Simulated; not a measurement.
Run report: La8TmGa15, geometry relaxation (part 1 of 6)

- system: La8TmGa15 (defect cell, 24 atoms in the cell)
- method: DFT PBE, scalar-relativistic, plane waves, PAW

The run did not end well. It belongs to a series of runs on one base structure; here: Tm_Ga, charge +0, atoms relaxed at the host's cell. Figures and captions count atoms from 1; the log counts them from 0 in places.

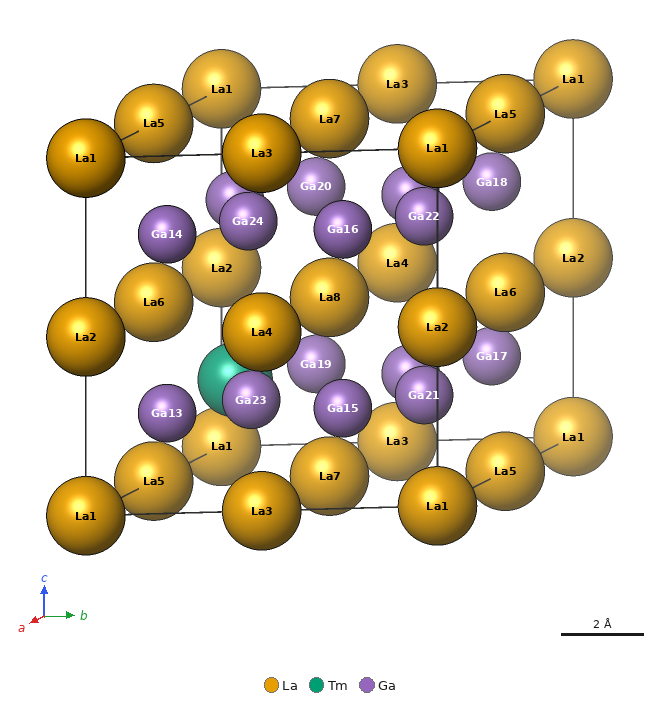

Fig. 1: The starting structure (spheres-only view of the cell of the calculation, seen slightly off an axis; atoms are numbered from 1 in the order of the input). An atom can appear more than once, as a periodic image.

### Input
```yaml
crystal:
  lattice:
    - [-4.328962075, -7.4979822579, 0.0]
    - [-4.328962075, 7.4979822579, 0.0]
    - [0.0, 0.0, -8.9319379368]
  atoms:
    - { symbol: La, position: [0.0, 0.0, 0.0] }
    - { symbol: La, position: [0.0, 0.0, 0.5] }
    - { symbol: La, position: [0.0, 0.5, 0.0] }
    - { symbol: La, position: [0.0, 0.5, 0.5] }
    - { symbol: La, position: [0.5, 0.0, 0.0] }
    - { symbol: La, position: [0.5, 0.0, 0.5] }
    - { symbol: La, position: [0.5, 0.5, 0.0] }
    - { symbol: La, position: [0.5, 0.5, 0.5] }
    - { symbol: Tm, position: [0.3349444421, 0.1681147267, 0.2464594502], spin: 2.0 }
    - { symbol: Ga, position: [0.3333333333, 0.1666666667, 0.75] }
    - { symbol: Ga, position: [0.3333333333, 0.6666666667, 0.25] }
    - { symbol: Ga, position: [0.3333333333, 0.6666666667, 0.75] }
    - { symbol: Ga, position: [0.8333333333, 0.1666666667, 0.25] }
    - { symbol: Ga, position: [0.8333333333, 0.1666666667, 0.75] }
    - { symbol: Ga, position: [0.8333333333, 0.6666666667, 0.25] }
    - { symbol: Ga, position: [0.8333333333, 0.6666666667, 0.75] }
    - { symbol: Ga, position: [0.1679845804, 0.8332917777, 0.2622178607] }
    - { symbol: Ga, position: [0.1666666667, 0.8333333333, 0.75] }
    - { symbol: Ga, position: [0.1577493997, 0.330583756, 0.2520632661] }
    - { symbol: Ga, position: [0.1666666667, 0.3333333333, 0.75] }
    - { symbol: Ga, position: [0.6666666667, 0.8333333333, 0.25] }
    - { symbol: Ga, position: [0.6666666667, 0.8333333333, 0.75] }
    - { symbol: Ga, position: [0.6702086074, 0.3429139965, 0.2510545704] }
    - { symbol: Ga, position: [0.6666666667, 0.3333333333, 0.75] }
basis:
  ecutwfc: 420
  xc_grid: 2
kpoints:
  mp_grid: { grid: [3, 3, 3], shift: [0.0, 0.0, 0.0] }
hamiltonian:
  xc: pbe
scf:
  occupations: { method: gaussian, width: 0.05 }
  lower_state_search: "off"
output:
  forces: true
  stress: false
  eigenvalues: true
  populations: true
  hubbard: { sites: [{ species: Tm, l: f }] }
  write_density: true
  write_potential: true
  elf: true
  volumetric_format: npy
magnetization:
  spin_polarized: true
relax:
  adjacent_minimum: "off"
  f_tol: 0.03
  max_steps: 40
checkpoint:
  read: start.run
  write: ck
  compress: false
  write_wavefunctions: false
  write_every: 100000
```

Hardware: 8 threads of Arm Neoverse V2, 24 GiB of memory available, shared host.

Launch command:
```bash
dft run input.yaml --threads 8 --pin off --max-ram 14336MiB --backend cpu --events-out ev --progress --plain --runs-dir out
```

### What the program printed
```
La: projections on atomic orbitals take those of the free atom [Kr 4d10] 4f0 5s2 5p6 5d1 6s2, of charge +0.00 (hamiltonian.pseudopotentials.projection_atoms); the dataset's partial waves leave at most 1.9e-5 of an orbital's norm unspanned inside its sphere
Tm: projections on atomic orbitals take those of the free atom [Kr 4d10] 4f13 5s2 5p6 5d0 6s2, of charge +0.00 (hamiltonian.pseudopotentials.projection_atoms); the dataset's partial waves leave at most 2.0e-4 of an orbital's norm unspanned inside its sphere
Engine: dft, aarch64-unknown-linux-gnu
Pseudopotentials: kind: paw
Pseudopotential: La, paw, valence charge 11, recommended cutoff 420 eV (normal), La.paw
Pseudopotential: Tm, paw, valence charge 23, recommended cutoff 420 eV (normal), Tm.paw
Pseudopotential: Ga, paw, valence charge 13, recommended cutoff 420 eV (normal), Ga.paw
Functional definition: PBE
  parameter kappa = 0.804
  parameter beta = 0.06672455060314922
  exchange = pbe_x(kappa = kappa, mu = beta*pi^2/3)
  correlation = pbe_c(beta = beta)
Crystal: 24 atoms, lattice volume = 579.834 Å³
Basis set: ecut = 420 eV, 11279 PW (Γ), exchange–correlation on 120×120×120 points (8 copies of the dense FFT grid, shifted against one another)
Bands: 185, of which v1, the nominal top of the filled ones, is band 153 counted from 1 (152 counted from 0)
Symmetry: 1 space group operations
Space group: P1 (ITA 1), of the structure as read, at distance tolerance 8.3e-5 Å
Magnetic group: BNS 1.1 (UNI 1), of the structure as read, at distance tolerance 8.3e-5 Å
k-points: 14 of 27 (time reversal used)
Non-local potential: La, projectors of the file, l = 0: 3, l = 1: 2, l = 2: 2, l = 3: 3
Non-local potential: Tm, projectors of the file, l = 0: 3, l = 1: 2, l = 2: 2, l = 3: 3
Non-local potential: Ga, projectors of the file, l = 0: 2, l = 1: 2, l = 2: 3, l = 3: 1
PAW form: soft (Blöchl's): semilocal exchange-correlation on the pseudo side does not see the compensation charge
PAW one-centre angular grid: La, 590 points (default); XC on 64 Gauss nodes
PAW one-centre angular grid: Tm, 590 points (default); XC on 64 Gauss nodes
PAW one-centre angular grid: Ga, 590 points (default); XC on 64 Gauss nodes
Initial density: read from a saved state, or passed on in memory by an earlier SCF of this step, an earlier step, the calling program or the single point that the run made first
Stability of the state it starts from, as read at its close in the collinear treatment: could not be told (lowest Ritz value 0.053 of the free energy's curvature over one without interaction, by its minimisation under no symmetry); its run was given moments
Starting moments: Σ|m| = 2 μB on 1 of 24 sites; this step starts from the density that it was given
Initial wavefunctions: pseudopotential atomic-orbital guess
Functional: x = pbe(κ = 0.804, μ = 0.2195149727645171), c = pbe(β = 0.06672455060314922)
iter 1 solved again at ethr=1.56e-3 eV; its pass at ethr=3.10e-3 eV (dr2=4.77e0 eV) is discarded
```

The PBE relaxation behind this (24 atoms in its input) was stopped at its time limit after 33 min of wall time on 8 threads of Arm Neoverse V2. The machine was shared, and the program was a development build.
